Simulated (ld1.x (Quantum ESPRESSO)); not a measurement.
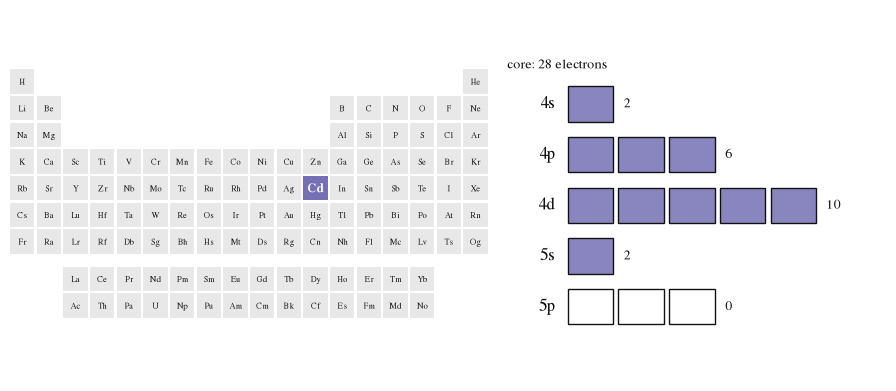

Figure 1. Left, the place of cadmium in the periodic table; right, the valence shells of the reference configuration: a box for each of the 2l + 1 orbitals, shaded by the share of the shell that is filled, with the electron count at the right.

Cd: pseudopotential generation

Cadmium (Cd, Z = 48), core [Ar] 3d10, reference valence 4s2 4p6 4d10 5s2 5p0, valence charge 20. Computed at this level: ultrasoft potential, PBEsol, fully relativistic, made with ld1.x (Quantum ESPRESSO) 7.5.

### Summary

- outcome: generated, but the overlap operator is not positive, so unusable
- configuration tests: test run stopped at test 1 of 7 (negative rho)
- lowest eigenvalue of the overlap operator S in a Bessel basis (separate test): -5.6e+06 (d5/2 channel); it is negative, so in a basis up to 400 Ry S is not positive definite
- density cutoff estimated by the generator: 267 Ry
- range over which the phases arctan(r u′/u) at the test radius agree within 0.05 rad (a looser test near the poles than one of phase shifts): s: up to about 3.3 Ry; p1/2: over the whole range computed; p3/2: over the whole range computed; d3/2: not judged; d5/2: not judged
- hardware: 1 CPU thread, shared host
- wall time: 4.9 s

### Notes

The s, p1/2, p3/2, d3/2 and d5/2 channels couldn't be tested for ghost states or cutoffs, since the overlap operator isn't positive definite there. Warnings of the program, in the generation or the tests: convergence not achieved.

### Input file
```
 &input
   title='Cd', zed=48., rel=2, dft='PBESOL', iswitch=3,
   config='[Kr] 4d10 5s2 5p0', rel_dist='average',
   nld=5, rlderiv=2.30, eminld=-10.0, emaxld=5.0, deld=0.04
 /
 &inputp
   pseudotype=3, tm=.true., lloc=-2, rcloc=1.05,
   nlcc=.false.,
   which_augfun='PSQ', rmatch_augfun_nc=.true.,
   file_pseudopw='Cd.UPF', file_wfcaegen='ae.wfc', file_wfcncgen='nc.wfc', file_beta='beta', file_chi='chi', file_wfcusgen='us.wfc'
 /
6
4S  1  0   2.00   0.00  1.15  1.35  0.0
5S  2  0   2.00   0.00  1.15  1.35  0.0
4P  2  1   6.00   0.00  1.40  1.65  0.0
5P  3  1   0.00   0.00  1.40  1.65  0.0
4D  3  2  10.00   0.00  1.75  2.10  0.0
4D  3  2   0.00   1.10  1.75  2.10  0.0
 &test
   configts(1)='4s2 4p6 4d10 5s2 5p0'
 /
```

### Input of the test run
```
 &input
   title='Cd', zed=48., rel=2, dft='PBESOL', iswitch=2,
   config='[Kr] 4d10 5s2 5p0', rel_dist='average'
 /
 &test
   file_pseudo='Cd.UPF', nconf=8,
   configts(1)='4s2 4p6 4d10 5s2 5p0',
   configts(2)='4s2 4p6 4d10 5s1 5p0',
   configts(3)='4s2 4p6 4d10 5s0 5p0',
   configts(4)='4s2 4p6 4d9 5s0 5p0',
   configts(5)='4s2 4p6 4d9 5s2 5p1',
   configts(6)='4s1 4p6 4d10 5s2 5p0',
   configts(7)='4s2 4p6 4d8 5s0 5p0',
   configts(8)='4s2 4p5 4d10 5s2 5p0'
 /
```

Launched with:
```bash
ld1.x < Cd.in > Cd.out
```

### Log
```
     Program LD1 v.7.5
     --------------------------- All-electron run ----------------------------

     Cd
     dirac relativistic calculation

     atomic number is 48.00
     dft =PBESOL   lsd =0 sic =0 latt =0  beta=0.20 tr2=1.0E-14
     Exchange-correlation= PBESOL
                           (   1   4  10   8   0   0   0)
     mesh =1239 r(mesh) =  99.86297 a.u. xmin = -7.00 dx = 0.01250
     1 Ry =  13.60569312 eV, c = 137.03599908

     n l j   nl                  e(Ry)          e(Ha)          e(eV)
     Spin orbit split results
     1 0 0.5 1S 1( 2.00)     -1947.3528      -973.6764    -26495.0844
     2 0 0.5 2S 1( 2.00)      -289.0476      -144.5238     -3932.6925
     2 1 0.5 2P 1( 2.00)      -269.1260      -134.5630     -3661.6453
     2 1 1.5 2P 1( 4.00)      -254.9921      -127.4960     -3469.3440
     3 0 0.5 3S 1( 2.00)       -53.8576       -26.9288      -732.7703
     3 1 0.5 3P 1( 2.00)       -45.8745       -22.9373      -624.1549
     3 1 1.5 3P 1( 4.00)       -43.3504       -21.6752      -589.8117
     4 0 0.5 4S 1( 2.00)        -7.7718        -3.8859      -105.7408
     4 1 0.5 4P 1( 2.00)        -5.2108        -2.6054       -70.8964
     4 1 1.5 4P 1( 4.00)        -4.7809        -2.3904       -65.0471
     3 2 1.5 3D 1( 4.00)       -29.2116       -14.6058      -397.4440
     3 2 2.5 3D 1( 6.00)       -28.6985       -14.3492      -390.4624
     4 2 1.5 4D 1( 4.00)        -0.8930        -0.4465       -12.1497
     4 2 2.5 4D 1( 6.00)        -0.8417        -0.4208       -11.4517
     5 0 0.5 5S 1( 2.00)        -0.4189        -0.2095        -5.6998
     5 1 0.5 5P 1( 0.00)        -0.0934        -0.0467        -1.2709
     5 1 1.5 5P 1( 0.00)        -0.0800        -0.0400        -1.0887
     Averaged results
     1 0     1S 1( 2.00)     -1947.3528      -973.6764    -26495.0844
     2 0     2S 1( 2.00)      -289.0476      -144.5238     -3932.6925
     2 1     2P 1( 6.00)      -259.7034      -129.8517     -3533.4444
     3 0     3S 1( 2.00)       -53.8576       -26.9288      -732.7703
     3 1     3P 1( 6.00)       -44.1918       -22.0959      -601.2594
     4 0     4S 1( 2.00)        -7.7718        -3.8859      -105.7408
     4 1     4P 1( 6.00)        -4.9242        -2.4621       -66.9968
     3 2     3D 1(10.00)       -28.9037       -14.4519      -393.2551
     4 2     4D 1(10.00)        -0.8622        -0.4311       -11.7309
     5 0     5S 1( 2.00)        -0.4189        -0.2095        -5.6998
     5 1     5P 1( 0.00)        -0.0845        -0.0422        -1.1494

     final scf error:  7.0E-16 reached in  30 iterations

     Etot =  -11186.865147 Ry,   -5593.432573 Ha, -152205.054198 eV

     Ekin =   11730.160322 Ry,    5865.080161 Ha,  159596.961630 eV
     Encl =  -27147.945277 Ry,  -13573.972638 Ha, -369366.612358 eV
     Eh   =    4535.014186 Ry,    2267.507093 Ha,   61702.011323 eV
     Exc  =    -304.094378 Ry,    -152.047189 Ha,   -4137.414793 eV

     normalization and overlap integrals

     s(1S/1S) =  1.000000  <r> =   0.0304  <r2> =    0.0013  r(max) =   0.0196
     s(2S/2S) =  1.000000  <r> =   0.1313  <r2> =    0.0204  r(max) =   0.1112
     s(2P/2P) =  1.000000  <r> =   0.1112  <r2> =    0.0152  r(max) =   0.0866
     s(2P/2P) =  1.000000  <r> =   0.1164  <r2> =    0.0165  r(max) =   0.0899
     s(3S/3S) =  1.000000  <r> =   0.3583  <r2> =    0.1470  r(max) =   0.3259
     s(3P/3P) =  1.000000  <r> =   0.3496  <r2> =    0.1421  r(max) =   0.3100
     s(3P/3P) =  1.000000  <r> =   0.3606  <r2> =    0.1510  r(max) =   0.3218
     s(4S/4S) =  1.000000  <r> =   0.8790  <r2> =    0.8760  r(max) =   0.7916
     s(4P/4P) =  1.000000  <r> =   0.9391  <r2> =    1.0110  r(max) =   0.8322
     s(4P/4P) =  1.000000  <r> =   0.9704  <r2> =    1.0801  r(max) =   0.8533
     s(3D/3D) =  1.000000  <r> =   0.3328  <r2> =    0.1319  r(max) =   0.2635
     s(3D/3D) =  1.000000  <r> =   0.3363  <r2> =    0.1345  r(max) =   0.2668
     s(4D/4D) =  1.000000  <r> =   1.2786  <r2> =    1.9970  r(max) =   0.9790
     s(4D/4D) =  1.000000  <r> =   1.2997  <r2> =    2.0678  r(max) =   0.9913
     s(5S/5S) =  1.000000  <r> =   2.8799  <r2> =    9.6128  r(max) =   2.3194
     s(5P/5P) =  1.000000  <r> =   4.3387  <r2> =   22.8284  r(max) =   3.1702
     s(5P/5P) =  1.000000  <r> =   4.5849  <r2> =   25.5396  r(max) =   3.3328

     ------------------------ End of All-electron run ------------------------

     --------------------- Generating US pseudopotential ---------------------

      Generating local potential from pseudized AE potential:
      Matching radius rcloc =   1.0500
      Enforcing V''(0)=0 (lloc=-2)

      Local pseudo, rcloc= 1.055 Estimated cut-off energy=    28.40 Ry

     Fully relativistic calculation: |psi|^2

     Wfc 4S LC norm =  0.99952115 SC norm =  0.00047884 missing  0.00000001

     Wfc 5S LC norm =  0.99995440 SC norm =  0.00004248 missing  0.00000311

     Wfc 4P LC norm =  0.99958046 SC norm =  0.00041951 missing  0.00000002

     Wfc 4P LC norm =  0.99960315 SC norm =  0.00039678 missing  0.00000007

     Wfc 5P LC norm =  0.99998099 SC norm =  0.00001852 missing  0.00000049

     Wfc 5P LC norm =  0.99998314 SC norm =  0.00001320 missing  0.00000366

     Wfc 4D LC norm =  0.99975646 SC norm =  0.00024349 missing  0.00000005

     Wfc 4D LC norm =  0.99976296 SC norm =  0.00023539 missing  0.00000164
      Wfc-us  4S rcutus= 1.355  Estimated cut-off energy=    29.65 Ry
      Wfc-us  5S rcutus= 1.355  Estimated cut-off energy=    58.90 Ry
      Wfc-us  4P rcutus= 1.655  Estimated cut-off energy=    31.76 Ry
      Wfc-us  4P rcutus= 1.655  Estimated cut-off energy=    31.56 Ry
      Wfc-us  5P rcutus= 1.655  Estimated cut-off energy=    59.35 Ry
      Wfc-us  5P rcutus= 1.655  Estimated cut-off energy=    58.79 Ry
      Wfc-us  4D rcutus= 2.125  Estimated cut-off energy=    26.46 Ry
      Wfc-us  4D rcutus= 2.125  Estimated cut-off energy=    26.41 Ry
      Wfc-us  4D rcutus= 2.125  Estimated cut-off energy=    47.75 Ry
      Wfc-us  4D rcutus= 2.125  Estimated cut-off energy=    47.61 Ry

     Q pseudized with Bessel functions
     Expected ecutrho=     266.8891 due to l1=  0   l2=  2

     ------------------- End of pseudopotential generation -------------------

     --------------------------- All-electron run ----------------------------

     Cd
     dirac relativistic calculation

     atomic number is 48.00
     dft =PBESOL   lsd =0 sic =0 latt =0  beta=0.20 tr2=1.0E-14
     Exchange-correlation= PBESOL
                           (   1   4  10   8   0   0   0)
     mesh =1239 r(mesh) =  99.86297 a.u. xmin = -7.00 dx = 0.01250
     1 Ry =  13.60569312 eV, c = 137.03599908

     n l j   nl                  e(Ry)          e(Ha)          e(eV)
     Spin orbit split results
     1 0 0.5 1S 1( 2.00)     -1947.3528      -973.6764    -26495.0844
     2 0 0.5 2S 1( 2.00)      -289.0476      -144.5238     -3932.6925
     2 1 0.5 2P 1( 2.00)      -269.1260      -134.5630     -3661.6453
     2 1 1.5 2P 1( 4.00)      -254.9921      -127.4960     -3469.3440
     3 0 0.5 3S 1( 2.00)       -53.8576       -26.9288      -732.7703
     3 1 0.5 3P 1( 2.00)       -45.8745       -22.9373      -624.1549
     3 1 1.5 3P 1( 4.00)       -43.3504       -21.6752      -589.8117
     4 0 0.5 4S 1( 2.00)        -7.7718        -3.8859      -105.7408
     4 1 0.5 4P 1( 2.00)        -5.2108        -2.6054       -70.8964
     4 1 1.5 4P 1( 4.00)        -4.7809        -2.3904       -65.0471
     3 2 1.5 3D 1( 4.00)       -29.2116       -14.6058      -397.4440
     3 2 2.5 3D 1( 6.00)       -28.6985       -14.3492      -390.4624
     4 2 1.5 4D 1( 4.00)        -0.8930        -0.4465       -12.1497
     4 2 2.5 4D 1( 6.00)        -0.8417        -0.4208       -11.4517
     5 0 0.5 5S 1( 2.00)        -0.4189        -0.2095        -5.6998
     5 1 0.5 5P 1( 0.00)        -0.0934        -0.0467        -1.2709
     5 1 1.5 5P 1( 0.00)        -0.0800        -0.0400        -1.0887
     Averaged results
     1 0     1S 1( 2.00)     -1947.3528      -973.6764    -26495.0844
     2 0     2S 1( 2.00)      -289.0476      -144.5238     -3932.6925
     2 1     2P 1( 6.00)      -259.7034      -129.8517     -3533.4444
     3 0     3S 1( 2.00)       -53.8576       -26.9288      -732.7703
     3 1     3P 1( 6.00)       -44.1918       -22.0959      -601.2594
     4 0     4S 1( 2.00)        -7.7718        -3.8859      -105.7408
     4 1     4P 1( 6.00)        -4.9242        -2.4621       -66.9968
     3 2     3D 1(10.00)       -28.9037       -14.4519      -393.2551
     4 2     4D 1(10.00)        -0.8622        -0.4311       -11.7309
     5 0     5S 1( 2.00)        -0.4189        -0.2095        -5.6998
     5 1     5P 1( 0.00)        -0.0845        -0.0422        -1.1494

     final scf error:  7.0E-16 reached in  30 iterations

     Etot =  -11186.865147 Ry,   -5593.432573 Ha, -152205.054198 eV

     Ekin =   11730.160322 Ry,    5865.080161 Ha,  159596.961630 eV
     Encl =  -27147.945277 Ry,  -13573.972638 Ha, -369366.612358 eV
     Eh   =    4535.014186 Ry,    2267.507093 Ha,   61702.011323 eV
     Exc  =    -304.094378 Ry,    -152.047189 Ha,   -4137.414793 eV

     normalization and overlap integrals

     s(1S/1S) =  1.000000  <r> =   0.0304  <r2> =    0.0013  r(max) =   0.0196
     s(2S/2S) =  1.000000  <r> =   0.1313  <r2> =    0.0204  r(max) =   0.1112
     s(2P/2P) =  1.000000  <r> =   0.1112  <r2> =    0.0152  r(max) =   0.0866
     s(2P/2P) =  1.000000  <r> =   0.1164  <r2> =    0.0165  r(max) =   0.0899
     s(3S/3S) =  1.000000  <r> =   0.3583  <r2> =    0.1470  r(max) =   0.3259
     s(3P/3P) =  1.000000  <r> =   0.3496  <r2> =    0.1421  r(max) =   0.3100
     s(3P/3P) =  1.000000  <r> =   0.3606  <r2> =    0.1510  r(max) =   0.3218
     s(4S/4S) =  1.000000  <r> =   0.8790  <r2> =    0.8760  r(max) =   0.7916
     s(4P/4P) =  1.000000  <r> =   0.9391  <r2> =    1.0110  r(max) =   0.8322
     s(4P/4P) =  1.000000  <r> =   0.9704  <r2> =    1.0801  r(max) =   0.8533
     s(3D/3D) =  1.000000  <r> =   0.3328  <r2> =    0.1319  r(max) =   0.2635
     s(3D/3D) =  1.000000  <r> =   0.3363  <r2> =    0.1345  r(max) =   0.2668
     s(4D/4D) =  1.000000  <r> =   1.2786  <r2> =    1.9970  r(max) =   0.9790
     s(4D/4D) =  1.000000  <r> =   1.2997  <r2> =    2.0678  r(max) =   0.9913
     s(5S/5S) =  1.000000  <r> =   2.8799  <r2> =    9.6128  r(max) =   2.3194
     s(5P/5P) =  1.000000  <r> =   4.3387  <r2> =   22.8284  r(max) =   3.1702
     s(5P/5P) =  1.000000  <r> =   4.5849  <r2> =   25.5396  r(max) =   3.3328

     ------------------------ End of All-electron run ------------------------

     Computing logarithmic derivative in   2.30497
     Message from routine run_pseudo:
     Warning: convergence not achieved
     Computing logarithmic derivative in   2.30497
     Computing the partial wave expansion
     R is outside the sphere for l=    0 j= 0.50
     R is outside the sphere for l=    0 j= 0.50
     R is outside the sphere for l=    1 j= 0.50
     R is outside the sphere for l=    1 j= 0.50
     R is outside the sphere for l=    1 j= 1.50
     R is outside the sphere for l=    1 j= 1.50
     R is outside the sphere for l=    2 j= 1.50
     R is outside the sphere for l=    2 j= 1.50
     R is outside the sphere for l=    2 j= 2.50
     R is outside the sphere for l=    2 j= 2.50

     ---------------------- Testing the pseudopotential ----------------------

     Cd
     dirac relativistic calculation

     atomic number is 48.00   valence charge is 20.00
     dft =PBESOL   lsd =0 sic =0 latt =0  beta=0.20 tr2=1.0E-14
     mesh =1239 r(mesh) =  99.86297 xmin = -7.00 dx = 0.01250

     n l  j  nl             e AE (Ry)       e PS (Ry)    De AE-PS (Ry)
     1 0 0.5 4S   1( 2.00)       -7.77180       -7.77178       -0.00002
     2 1 0.5 4P   1( 2.00)       -5.21079       -5.21077       -0.00002
     2 1 1.5 4P   1( 4.00)       -4.78087       -4.78085       -0.00002
     3 2 1.5 4D   1( 4.00)       -0.89298       -0.89297       -0.00001
     3 2 2.5 4D   1( 6.00)       -0.84168       -0.84167       -0.00001
     2 0 0.5 5S   1( 2.00)       -0.41893       -0.41892       -0.00001
     3 1 0.5 5P   1( 0.00)       -0.09341       -0.09340       -0.00000
     3 1 1.5 5P   1( 0.00)       -0.08002       -0.08002        0.00000

     eps = 1.1E-12  iter =201

     Etot =  -11186.865147 Ry,   -5593.432573 Ha, -152205.054198 eV
     Etotps =  -338.193258 Ry,    -169.096629 Ha,   -4601.353690 eV

     Ekin =      62.177521 Ry,      31.088761 Ha,     845.968271 eV
     Encl =    -740.549364 Ry,    -370.274682 Ha,  -10075.687388 eV
     Ehrt =     292.977638 Ry,     146.488819 Ha,    3986.163831 eV
     Ecxc =     -30.024094 Ry,     -15.012047 Ha,    -408.498614 eV
     Epseu=      77.225041 Ry,      38.612521 Ha,    1050.700211 eV

     ---------------------- End of pseudopotential test ----------------------
```

### Output of the test run (extracts)
```
     ---------------------- Testing the pseudopotential ----------------------

     Cd
     dirac relativistic calculation

     atomic number is 48.00   valence charge is 20.00
     dft =PBESOL   lsd =0 sic =0 latt =0  beta=0.20 tr2=1.0E-14
     mesh =1239 r(mesh) =  99.86297 xmin = -7.00 dx = 0.01250

     n l  j  nl             e AE (Ry)       e PS (Ry)    De AE-PS (Ry)
     1 0 0.5 4S   1( 2.00)       -7.77180       -7.77178       -0.00002
     2 1 0.5 4P   1( 2.00)       -5.21079       -5.21077       -0.00002
     2 1 1.5 4P   1( 4.00)       -4.78087       -4.78085       -0.00002
     3 2 1.5 4D   1( 4.00)       -0.89298       -0.89297       -0.00001
     3 2 2.5 4D   1( 6.00)       -0.84168       -0.84167       -0.00001
     2 0 0.5 5S   1( 2.00)       -0.41893       -0.41892       -0.00001
     3 1 0.5 5P   1( 0.00)       -0.09341       -0.09340       -0.00000
     3 1 1.5 5P   1( 0.00)       -0.08002       -0.08002        0.00000

     eps = 8.2E-13  iter =201

     Etot =  -11186.865147 Ry,   -5593.432573 Ha, -152205.054198 eV
     Etotps =  -338.193258 Ry,    -169.096629 Ha,   -4601.353690 eV

     Ekin =      62.177521 Ry,      31.088761 Ha,     845.968272 eV
     Encl =    -740.549364 Ry,    -370.274682 Ha,  -10075.687386 eV
     Ehrt =     292.977638 Ry,     146.488819 Ha,    3986.163830 eV
     Ecxc =     -30.024094 Ry,     -15.012047 Ha,    -408.498613 eV
     Epseu=      77.225041 Ry,      38.612520 Ha,    1050.700208 eV

     ---------------------- End of pseudopotential test ----------------------
```

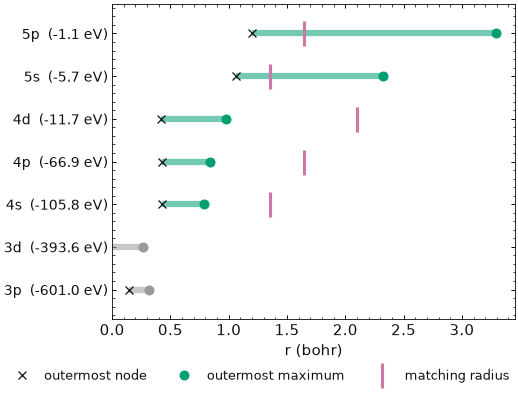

Figure 2. Outer shells of the all-electron reference atom: each bar runs from the outermost node (or the nucleus) to the outermost maximum of u(r); the tick is the radius chosen for the pseudo-wave. Shells without a tick have no pseudo-wave of their own. Levels, nodes and maxima are from ld1.x, scalar-relativistic.

- Radii against the shells: 4s: 1.35 bohr, outside the maximum; 4p: 1.65 bohr, outside the maximum; 4d: 2.10 bohr, outside the maximum; 5s: 1.35 bohr, between node and maximum; 5p: 1.65 bohr, between node and maximum. The s, p1/2, p3/2, d3/2 and d5/2 channels couldn't be tested for ghost states or cutoffs, since the overlap operator isn't positive definite there.
